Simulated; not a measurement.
# C$_{2}$H$_{12}$NiO$_{4}$S···H$_{2}$O···H$_{2}$O (charge +2): what the fields show

The calculation's input:

```
crystal:
  periodic: [false, false, false]
  atoms:
    - {symbol: Ni, position_ang: [-0.670860, -0.196143, -0.823887]}
    - {symbol: O, position_ang: [-0.636556, 0.359499, 0.936378]}
    - {symbol: S, position_ang: [0.644021, 0.004453, 1.853395]}
    - {symbol: C, position_ang: [-0.084286, -0.948807, 3.201782]}
    - {symbol: C, position_ang: [0.963807, 1.591073, 2.649751]}
    - {symbol: H, position_ang: [0.711149, -1.129329, 3.953694]}
    - {symbol: H, position_ang: [-0.931232, -0.388345, 3.642392]}
    - {symbol: H, position_ang: [-0.411459, -1.915451, 2.773750]}
    - {symbol: H, position_ang: [0.038468, 1.953460, 3.137634]}
    - {symbol: H, position_ang: [1.288809, 2.269213, 1.836691]}
    - {symbol: H, position_ang: [1.780635, 1.445291, 3.385368]}
    - {symbol: O, position_ang: [-0.965300, -0.746496, -2.616724]}
    - {symbol: H, position_ang: [-0.680039, -1.697530, -2.967243]}
    - {symbol: H, position_ang: [-0.956547, -0.106788, -3.354906]}
    - {symbol: O, position_ang: [1.035663, 0.515846, -1.150556]}
    - {symbol: H, position_ang: [1.229875, 1.507968, -0.933126]}
    - {symbol: H, position_ang: [1.433344, 0.307869, -2.019151]}
    - {symbol: O, position_ang: [-2.343813, -0.994162, -0.391780]}
    - {symbol: H, position_ang: [-3.017257, -0.979491, -1.105335]}
    - {symbol: H, position_ang: [-2.750788, -0.611983, 0.416290]}
    - {symbol: O, position_ang: [1.619185, 2.904463, -0.432262]}
    - {symbol: H, position_ang: [1.083614, 3.697194, -0.640550]}
    - {symbol: H, position_ang: [2.549675, 3.198234, -0.516406]}
    - {symbol: O, position_ang: [-0.321476, -3.059466, -3.339973]}
    - {symbol: H, position_ang: [-1.026489, -3.703736, -3.552529]}
    - {symbol: H, position_ang: [0.417859, -3.276825, -3.942690]}
basis:
  gaussian: {orbitals: def2-TZVP, initial_orbitals: start.molden}
total_charge: 2
hamiltonian: {xc: pbe0, dispersion: d4}
scf: {omitted_lower_state_checks: [starts]}
output: {orbitals: {seedname: orbitals}}
```

Run with:

```sh
dft run in.yaml --threads 4 --pin off --events-out ev --progress --plain --max-ram 9574MiB
```

Geometry: PBE-D4/def2-SVP.

Theory: RKS PBE0-D4/def2-TZVP.

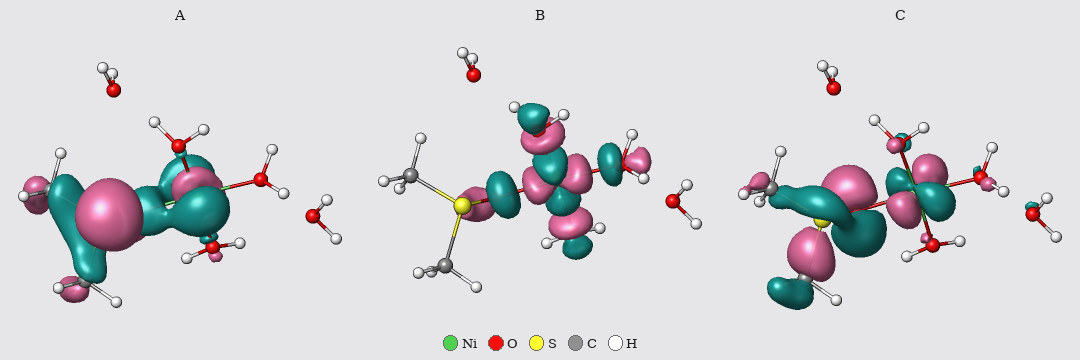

Figure 1. Three frontier orbitals at ±0.1 Å⁻³ᐟ² (teal and pink are the two phases), in no order.

Question: Order the three orbitals by energy and name them.

Answer: C is the HOMO−1 (−15.41 eV). By Hirshfeld shares it lies mainly on Ni1 (about 45 %), O2 (about 35 %) and S3 (about 10 %). A is the HOMO (−14.99 eV). It lies mainly on Ni1 (about 50 %), S3 (about 20 %) and O2 (about 15 %). B is the LUMO (−9.83 eV). By Hirshfeld shares it lies mainly on Ni1 (about 75 %) and O2 (about 5 %).

Question: What is the HOMO–LUMO gap?

Answer: 5.16 eV between the orbital energies.

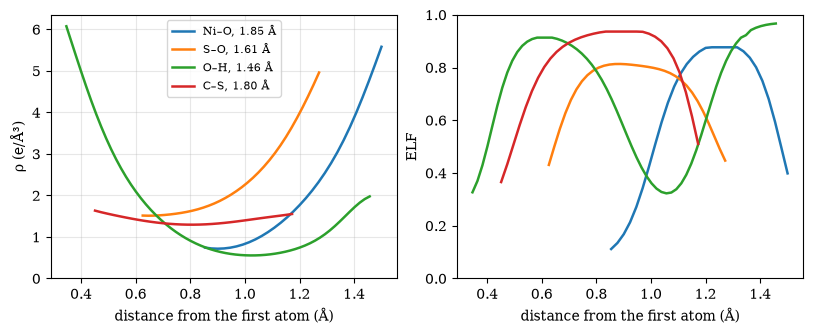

Figure 2. Total electron density and ELF along straight lines between neighbouring atoms. The curves leave out the atomic cores.

Question: Compare the contacts.

Answer: Ni–O (1.85 Å): ρ is about 0.72 e/Å³ halfway; the ELF peaks at about 0.90 in the valence shell of O, 0.6 Å from its nucleus, and is about 0.20 at the midpoint.
S–O (1.61 Å): ρ at the midpoint is about 1.6 e/Å³; the ELF peaks at about 0.80 between the atoms (a polar covalent bond).
O24···H13 (1.46 Å): the density falls to about 0.56 e/Å³ on the way; the ELF dips to about 0.30 between them; by its geometry a hydrogen bond between the two molecules, with no shared pair.
C–S (1.80 Å): ρ is about 1.3 e/Å³ halfway; the ELF peaks at about 0.95 between the atoms: a shared electron pair.

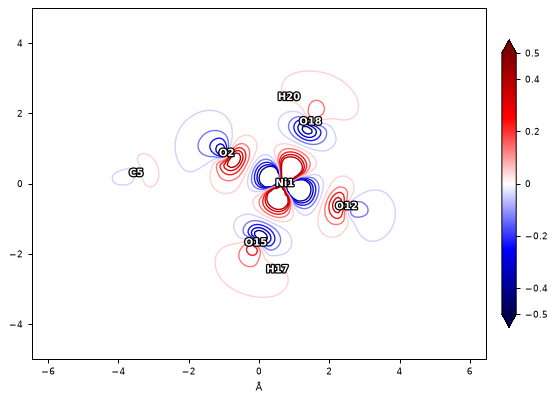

Figure 3. The LUMO on the plane of atoms O2, Ni1 and O15 (values in Å⁻³ᐟ²; the overall sign is arbitrary).

Question: Where does this orbital lie, and at what energy?

Answer: By Hirshfeld shares it lies mainly on Ni1 (about 75 %) and O2 (about 5 %). Its energy is −9.83 eV.

Timing: the PBE0-D4/def2-TZVP single point behind this (26 atoms in its input) needed 31 s on 4 threads of Arm Neoverse V1. The host was shared, so the time is rough. The program was a development build.
